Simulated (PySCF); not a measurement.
# BSiOF5: geometry relaxation

System: BSiOF5, SMILES FB(F)O[Si](F)(F)F.
Method: PBE0-D3(BJ)/def2-SVP geometry optimisation, gas phase (PySCF 2.14.0).

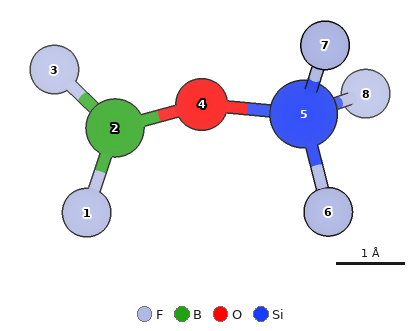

**Figure 1.** The starting structure (ball-and-stick view, seen at a tilt; atoms are numbered from 1 in the order of the input). Bond lengths as drawn: B–F 1.33 to 1.34 Å, B–O 1.34 Å, F–Si 1.56 to 1.58 Å and O–Si 1.56 Å.

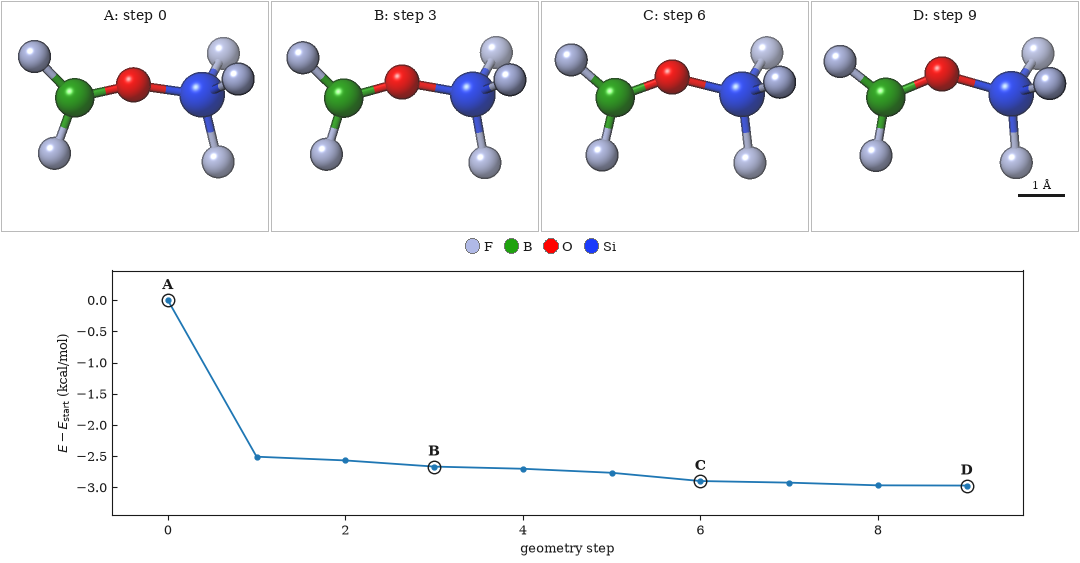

**Figure 2.** Frames of the relaxation (ball-and-stick view, seen at a tilt) above the curves, on which the letters mark them (steps are counted from 0).

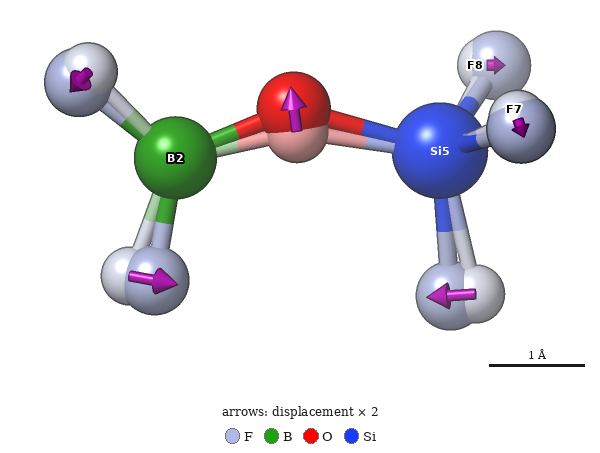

**Figure 3.** Start (faint) and end (solid) with the displacements as pink arrows, magnified 2 times (ball-and-stick view, seen at a tilt). The two geometries are laid on each other by the best rigid fit. Over 9 geometry steps the energy falls by 2.97 kcal/mol. Largest force component: 1.8 eV/Å at the start, 0.016 eV/Å at the end. F1 moves most after the best rigid fit: 0.28 Å. Largest moves by element: F 0.28 Å, O 0.24 Å, Si 0.03 Å, B 0.03 Å. Among the contacts that change: O4–Si5 1.562 → 1.625 Å, Si5–F8 1.563 → 1.588 Å, Si5–F7 1.569 → 1.589 Å, F1–B2 1.335 → 1.316 Å. Among the angles that change: B2–O4–Si5 159.0° → 141.3°, F3–B2–O4 122.0° → 119.5°. (Atoms are counted from 1 in the order of the input.)

The input and output of the run follow.

**The input**
```
{"job": {"xc": "PBE0", "basis": "def2-SVP", "d3": "d3bj", "grid": 2, "kind": "geom", "shake": 0.01}, "charge": 0, "multiplicity": 1}
F     -0.499976    -0.852180     2.188571
B     -1.101241    -0.611763     1.020771
F     -2.388439    -0.912240     0.928059
O     -0.414416    -0.110427    -0.012817
Si     0.794738     0.457000    -0.822037
F      2.119154     0.549072     0.028998
F      0.455689     1.911551    -1.304145
F      1.080569    -0.459564    -2.055301
```

The first line tells a small driver script what to run in PySCF; the rest is the geometry in Å.

Launch command:
```bash
OMP_NUM_THREADS=1 python <driver script> task.json out
```

**Output**
```
step   0  E = -887.93251036  max force = 0.035380
step   1  E = -887.93650672  max force = 0.008900
step   2  E = -887.93660210  max force = 0.004468
step   3  E = -887.93675922  max force = 0.003013
step   4  E = -887.93681466  max force = 0.003076
step   5  E = -887.93691694  max force = 0.002205
step   6  E = -887.93712804  max force = 0.002542
step   7  E = -887.93716917  max force = 0.001973
step   8  E = -887.93723783  max force = 0.000810
step   9  E = -887.93724364  max force = 0.000304
optimisation converged
```

**Trajectory as extended XYZ (Å, eV, eV/Å), 10 frames, from step=0 to step=9**
```
8
Properties=species:S:1:pos:R:3:forces:R:3 step=0 energy=-24161.87430
F    -0.5000   -0.8522    2.1886   -0.3173   0.2169  -0.7309
B    -1.1012   -0.6118    1.0208   -0.2620  -0.5804   1.1431
F    -2.3884   -0.9122    0.9281    0.5912   0.2437  -0.1476
O    -0.4144   -0.1104   -0.0128   -1.8193  -0.7815   1.0122
Si    0.7947    0.4570   -0.8220    1.3819   0.7932  -0.3869
F     2.1191    0.5491    0.0290    0.4845  -0.0623   0.4409
F     0.4557    1.9116   -1.3041   -0.2449   0.8475  -0.3612
F     1.0806   -0.4596   -2.0553    0.1859  -0.6772  -0.9696
8
Properties=species:S:1:pos:R:3:forces:R:3 step=1 energy=-24161.98305
F    -0.5117   -0.7819    2.2000    0.1037  -0.0906   0.2931
B    -1.1160   -0.6071    1.0535    0.0487   0.2521  -0.4576
F    -2.3889   -0.8958    0.9356   -0.1315  -0.1010   0.1025
O    -0.4602   -0.1134   -0.0206   -0.2161  -0.1241   0.1289
Si    0.7995    0.4768   -0.8285    0.1152   0.0091  -0.0525
F     2.1023    0.5162    0.0848   -0.0374   0.0427  -0.0769
F     0.4575    1.9451   -1.3332    0.0692   0.0042   0.0488
F     1.0886   -0.4395   -2.0949    0.0482   0.0076   0.0138
8
Properties=species:S:1:pos:R:3:forces:R:3 step=2 energy=-24161.98564
F    -0.5197   -0.7854    2.1974    0.1618   0.0995   0.0727
B    -1.1241   -0.5912    1.0477    0.0336  -0.1849  -0.0830
F    -2.3915   -0.9222    0.9594   -0.0633   0.0868  -0.1047
O    -0.4729   -0.1058   -0.0312   -0.2297  -0.0344   0.0976
Si    0.7990    0.4768   -0.8327    0.1239   0.0305  -0.0226
F     2.0971    0.5131    0.0851   -0.0109   0.0032  -0.0098
F     0.4817    1.9521   -1.3314    0.0000  -0.0036   0.0214
F     1.1014   -0.4370   -2.0976   -0.0153   0.0030   0.0283
8
Properties=species:S:1:pos:R:3:forces:R:3 step=3 energy=-24161.98992
F    -0.5045   -0.7580    2.1926   -0.0183  -0.0186  -0.0776
B    -1.1238   -0.6050    1.0398    0.0008   0.0595   0.1549
F    -2.3971   -0.9224    0.9620    0.0865  -0.0030  -0.0358
O    -0.4835   -0.1164   -0.0410   -0.0967  -0.0416  -0.1145
Si    0.7955    0.4729   -0.8317    0.0836   0.0255   0.0283
F     2.0890    0.5041    0.0912    0.0153  -0.0166   0.0241
F     0.4869    1.9549   -1.3146   -0.0348  -0.0049   0.0014
F     1.1086   -0.4297   -2.1016   -0.0365  -0.0003   0.0193
8
Properties=species:S:1:pos:R:3:forces:R:3 step=4 energy=-24161.99143
F    -0.4879   -0.7518    2.1822   -0.1101  -0.0050  -0.0214
B    -1.1245   -0.5989    1.0392    0.0901  -0.0492   0.0555
F    -2.3918   -0.9344    0.9550    0.0494   0.0116   0.0741
O    -0.4926   -0.1134   -0.0469   -0.0581   0.0346  -0.1582
Si    0.7936    0.4740   -0.8281    0.0423   0.0093   0.0482
F     2.0830    0.4963    0.1012    0.0084  -0.0050   0.0041
F     0.4876    1.9576   -1.3079   -0.0113   0.0014  -0.0015
F     1.1036   -0.4290   -2.0979   -0.0106   0.0022  -0.0008
8
Properties=species:S:1:pos:R:3:forces:R:3 step=5 energy=-24161.99421
F    -0.4786   -0.7381    2.1729   -0.0286  -0.0044   0.0089
B    -1.1200   -0.6013    1.0315    0.0800  -0.0153   0.0655
F    -2.3831   -0.9501    0.9641   -0.0334  -0.0105   0.0258
O    -0.5043   -0.1148   -0.0635   -0.0587   0.0136  -0.1134
Si    0.7921    0.4763   -0.8262    0.0108   0.0002   0.0522
F     2.0744    0.4849    0.1136   -0.0062   0.0080  -0.0192
F     0.4878    1.9635   -1.2957    0.0157   0.0039   0.0008
F     1.1026   -0.4199   -2.1000    0.0204   0.0046  -0.0207
8
Properties=species:S:1:pos:R:3:forces:R:3 step=6 energy=-24161.99995
F    -0.4258   -0.6834    2.1321    0.0700   0.0211  -0.0134
B    -1.1060   -0.6077    1.0075    0.0432   0.0051   0.1307
F    -2.3525   -1.0127    1.0037   -0.1226  -0.0319  -0.0492
O    -0.5568   -0.1235   -0.1245    0.0004  -0.0121  -0.0502
Si    0.7766    0.4803   -0.8205   -0.0624  -0.0069   0.0502
F     2.0307    0.4438    0.1558   -0.0075   0.0095  -0.0102
F     0.4943    1.9844   -1.2462    0.0317   0.0135  -0.0123
F     1.1105   -0.3809   -2.1112    0.0471   0.0017  -0.0455
8
Properties=species:S:1:pos:R:3:forces:R:3 step=7 energy=-24162.00107
F    -0.3580   -0.6167    2.0766    0.0509   0.0088  -0.0273
B    -1.0900   -0.6113    0.9823   -0.0200   0.0165   0.1015
F    -2.3153   -1.0725    1.0457   -0.1002  -0.0394  -0.0318
O    -0.6151   -0.1377   -0.1898    0.0763  -0.0245   0.0226
Si    0.7539    0.4800   -0.8123   -0.0774   0.0109   0.0045
F     1.9722    0.3968    0.2055   -0.0139   0.0032   0.0078
F     0.4973    2.0008   -1.1917    0.0374   0.0245  -0.0258
F     1.1260   -0.3390   -2.1196    0.0470   0.0000  -0.0514
8
Properties=species:S:1:pos:R:3:forces:R:3 step=8 energy=-24162.00294
F    -0.3759   -0.6443    2.0939    0.0225   0.0092  -0.0129
B    -1.0975   -0.6118    0.9934    0.0008   0.0097   0.0417
F    -2.3332   -1.0510    1.0347   -0.0255  -0.0062  -0.0240
O    -0.5968   -0.1347   -0.1674    0.0189  -0.0190  -0.0084
Si    0.7592    0.4806   -0.8164   -0.0380  -0.0011   0.0176
F     1.9858    0.4164    0.1926    0.0024   0.0019   0.0129
F     0.4999    1.9961   -1.2164    0.0077   0.0029  -0.0118
F     1.1295   -0.3508   -2.1175    0.0112   0.0026  -0.0151
8
Properties=species:S:1:pos:R:3:forces:R:3 step=9 energy=-24162.00310
F    -0.3685   -0.6399    2.0870    0.0003   0.0010   0.0022
B    -1.0972   -0.6125    0.9914   -0.0040   0.0089  -0.0008
F    -2.3324   -1.0539    1.0372    0.0055   0.0020  -0.0053
O    -0.6017   -0.1384   -0.1737    0.0084  -0.0156  -0.0059
Si    0.7566    0.4803   -0.8152   -0.0107   0.0018   0.0065
F     1.9765    0.4146    0.2022    0.0010   0.0022   0.0085
F     0.5007    1.9966   -1.2152   -0.0005  -0.0018  -0.0047
F     1.1370   -0.3464   -2.1169    0.0000   0.0016  -0.0005
```

**Key numbers**

| quantity | value |
| --- | --- |
| outcome | converged |
| total energy | −887.937244 hartree |
| dipole moment | 0.14 D |
| point group | C1 |
| hardware | 1 CPU thread, shared host |
| wall time | 74 s |
| peak memory | 0.59 GiB |

Hardware: one thread of Arm Neoverse V1. The machine was shared with other jobs.
